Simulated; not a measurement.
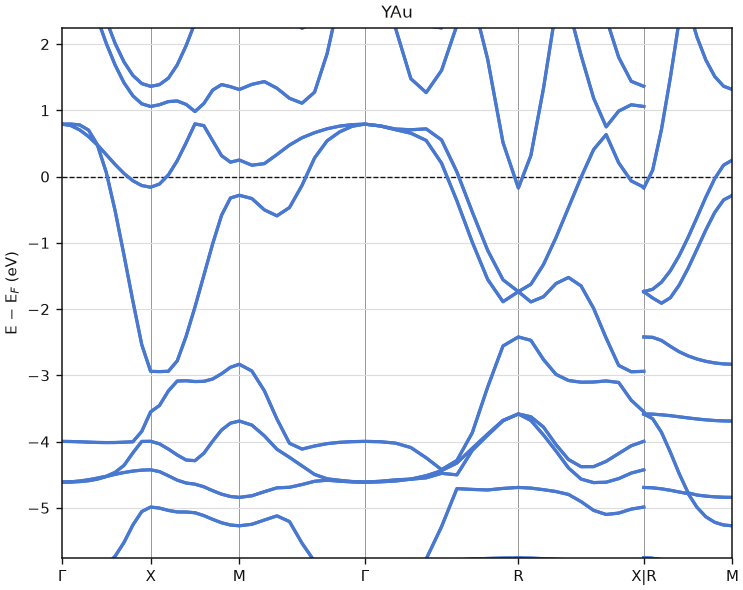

Band structure of YAu, space group Pm-3m, 2 atoms in the cell, CsCl type. DFT PBEsol, spin-orbit coupling, plane waves, PAW, 8×8×8 k mesh, 420 eV cutoff. Energies are counted from the Fermi level.

A metal: 6 spinor bands cross the Fermi level along this path (the two partners of a degenerate pair count as two). Bands cross the Fermi level on every line of the path.

Timing: the PBEsol single point with spin-orbit coupling behind this took 19 s of wall time on 4 threads of Intel Xeon at 2.5 GHz (Skylake/Cascade Lake). Shared host; development build.
